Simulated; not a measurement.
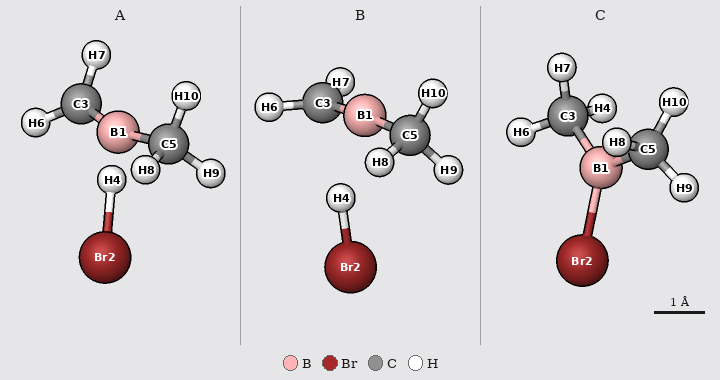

Three geometries of C$_{2}$H$_{6}$BBr: a saddle point and the two minima that it joins, in shuffled order. A ball-and-stick model, seen from a free direction. Sticks join atoms that are closer than about 1.2 times the sum of their covalent radii (a little more with hydrogen).

Stationary points at PBE0-D4/def2-TZVP, single-point energies with CCSD(T)/CBS, wB97M-V, B97M-V (def2-TZVPP where no basis is named). The energies are electronic, without zero-point or thermal terms, and both ends are the minima reached downhill from the saddle, with any fragments still in contact. CCSD(T)/CBS stands for a frozen-core estimate: MP2 correlation extrapolated from def2-TZVPP and def2-QZVPP, CCSD(T) minus MP2 from the smaller set.

Question: Identify the saddle point and describe the reaction.

Answer: Frame A is the saddle point. Counted by bonded pieces, C holds C₂H₆BBr and B holds C₂H₅B + HBr. From C over the saddle to B, a bond forms: Br2–H4 (3.43 → 1.62 → 1.48 Å). Bonds break: B1–Br2 (1.94 → 2.74 → 3.65 Å), C3–H4 (1.10 → 1.68 → 2.01 Å). The saddle has one imaginary mode, 531i cm⁻¹. With CCSD(T)/CBS the barrier is 297.9 kJ/mol from C and 31.5 kJ/mol from B, and B lies 266.3 kJ/mol above C. By Pauling bond orders of the changing bonds the saddle lies closer to B, the higher end, as Hammond's postulate suggests.

```
      level  barrier from C (kJ/mol)  barrier from B (kJ/mol)  B less C (kJ/mol)
CCSD(T)/CBS                    297.9                     31.5              266.3
    wB97M-V                    292.9                     32.6              260.3
     B97M-V                    286.5                     31.8              254.7
```

Against CCSD(T)/CBS, wB97M-V comes closest on the barrier from C (−4.9 kJ/mol) and B97M-V misses most (−11.4 kJ/mol).

Wall time of the runs with 10 atoms in the input, where recorded: wB97M-V/def2-TZVPP (3 runs), 7.5 to 8 s each; B97M-V/def2-TZVPP (3 runs), 7.5 to 9 s each; PBE0-D4/def2-TZVP vibrational analysis (3 runs), 1.8 to 1.9 min each. They ran on 4 threads of Arm Neoverse V2. Launch command: `dft run in.yaml --threads 4 --pin off --events-out ev --progress --plain --max-ram 9574MiB`. The times give a sense of scale, and aren't a controlled comparison. The hosts were shared, and the program was a development build.
